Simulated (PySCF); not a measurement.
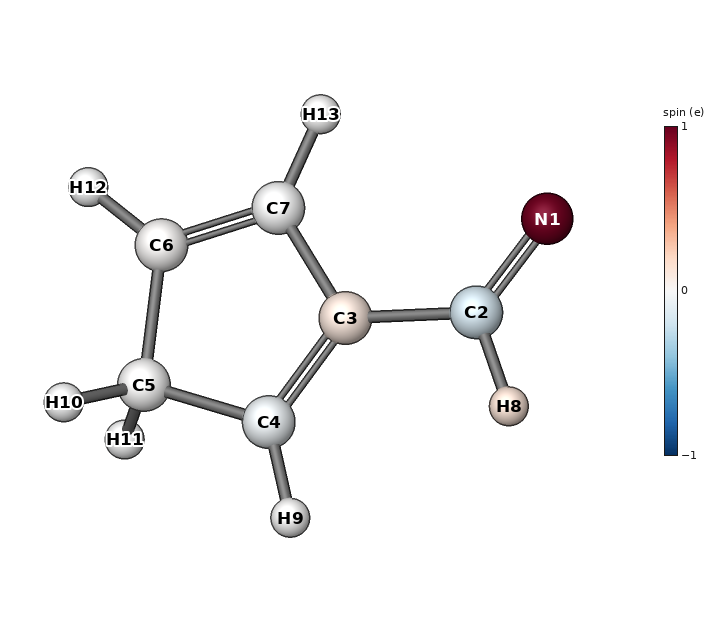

Atoms are coloured by their Mulliken spin populations. The species is neutral and a spin doublet. The geometry was computed by an optimisation with GFN2-xTB. No frequency run is at hand to confirm it as a minimum. Level of theory: UKS B3LYP, pcH-1 on C H N, non-relativistic (PySCF 2.14.0).

Give the Mulliken spin populations atom by atom.

```tsv
atom	value (e)
N1	0.97
C2	−0.17
C3	0.11
C4	−0.05
C5	0.01
C6	0.01
C7	0.00
H8	0.13
H9	0.00
H10	0.00
H11	0.00
H12	0.00
H13	0.00
```

Mulliken values depend strongly on the basis set.

Timing: the PySCF run behind this (13 atoms in its input) took 46 s (wall time) on one thread of Arm Neoverse V2, with a peak memory of 0.85 GiB. The host was shared with other jobs.
